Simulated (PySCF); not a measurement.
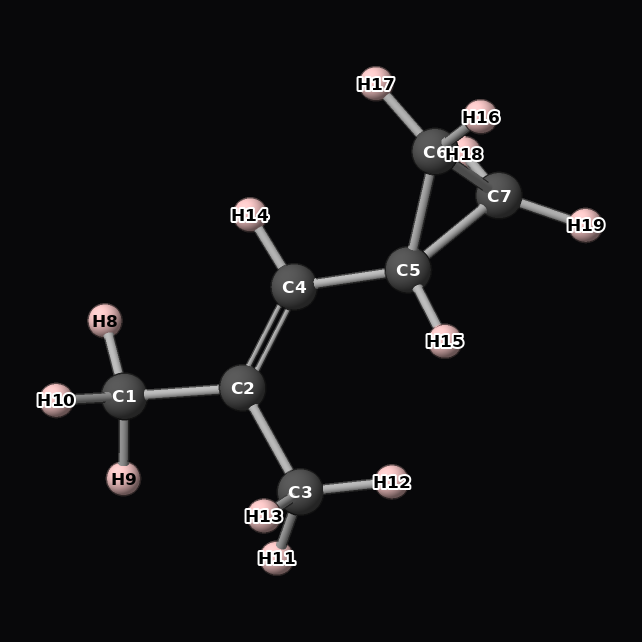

The questions are on isotropic NMR shieldings of the H atoms. Geometry: a frame of a GFN2-xTB molecular-dynamics simulation, not a minimum. Method: GIAO PBE0/pcSseg-1 NMR shielding, non-relativistic, gas phase (PySCF 2.14.0).

Give the isotropic NMR shieldings of the H atoms atom by atom.

| atom | σ (ppm) |
| --- | --- |
| H8 | 30.26 |
| H9 | 29.73 |
| H10 | 28.79 |
| H11 | 30.96 |
| H12 | 28.69 |
| H13 | 29.28 |
| H14 | 27.86 |
| H15 | 29.55 |
| H16 | 28.95 |
| H17 | 31.44 |
| H18 | 30.97 |
| H19 | 30.78 |

The PBE0/pcSseg-1 NMR shielding run behind this (19 atoms in its input) took 64 s of wall time on one thread (processor not recorded).
